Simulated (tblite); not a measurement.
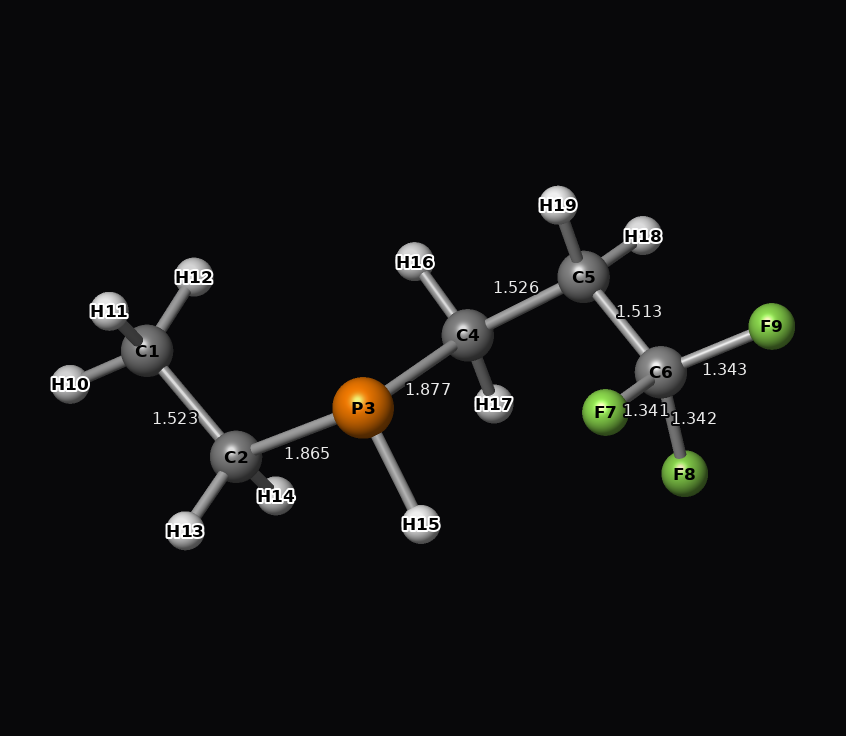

Bond lengths are marked in Å; every bond is drawn as one stick. The geometry was computed by an optimisation with GFN2-xTB. A GFN2-xTB frequency run at this geometry shows a minimum.

> Which of the marked bonds are single, double, triple or aromatic?

C1–C2 single; C2–P3 single; P3–C4 single; C4–C5 single; C5–C6 single; C6–F7 single; C6–F8 single; C6–F9 single.

> Write the SMILES.

CCPCCC(F)(F)F

Timing: the GFN2-xTB harmonic vibrations run behind this (19 atoms in its input) took 1 s (wall time) on one thread of Intel Xeon Platinum 8559C, with a peak memory of 0.18 GiB. The host was shared, so the time is rough.
